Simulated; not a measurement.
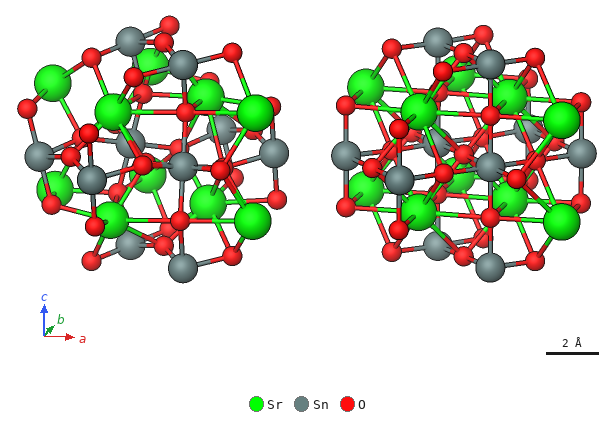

Two geometries of a defect cell of composition Sr$_{8}$Sn$_{7}$O$_{24}$ (cell charge −3), drawn at one scale. One is the start of a relaxation, the other its converged end. The picture is a ball-and-stick view of the atoms within 5.0 Å of the atom that moves most (axes of the conventional cell (2 times the calculation's cell)), seen slightly off an axis. Lengths and directions refer to the drawn axes.

All numbers below come from an electronic-structure code, DFT, PBEsol, PAW, plane waves. (plane-wave cutoff 420 eV; k-point mesh 1 × 1 × 1; mesh shifted by (0.25, 0.25, 0.25); collinear spin; atoms relaxed in a fixed cell; force threshold 0.03 eV/Å; at most 80 steps)

Q: Which of the two is the end point?

A: The left one is the relaxed one. After 12 accepted moves (13 points after the start) the energy has fallen by 5.744 eV per cell of the calculation. The largest force component goes from 3.5 to 0.0075 eV/Å. The line search rejected the trial step at point 10 of the run. The largest move is that of an O atom, 0.58 Å along [−1 −1 −1]. Largest moves by element: O 0.58 Å, Sr 0.49 Å, Sn 0.05 Å. The lattice vectors keep their values. Among the contacts that change: O–Sr 2.865 → 3.812 Å, O–Sr 2.852 → 3.730 Å, O–Sr 2.889 → 3.731 Å, O–Sr 2.835 → 3.546 Å. Bonds break: O–Sr (2.85 → 3.73 Å), O–Sr (2.87 → 3.81 Å). Among the angles between lasting bonds that change: Sn–O–Sn 179.4° → 149.8°, Sn–O–Sn 178.4° → 149.4°, Sr–O–Sr 90.0° → 117.1°.

Limits of the set-up: the periodic images lie only 8.1 Å apart, so the values are limited by the cell's size; the cell is charged, on a uniform background, and energies carry no finite-size correction.

Run time: the PBEsol relaxation behind this (39 atoms in its input) took 29 s on one NVIDIA H100 GPU, with 2 threads of AMD EPYC 7R13. Launch command: `dft run in.yaml --threads 2 --pin off --max-ram 30400MiB --runs-dir r --events-out ev --progress --plain --backend cuda --devices 0, --max-vram 18GiB`. The host was shared, so the time is rough. The program was a development build.
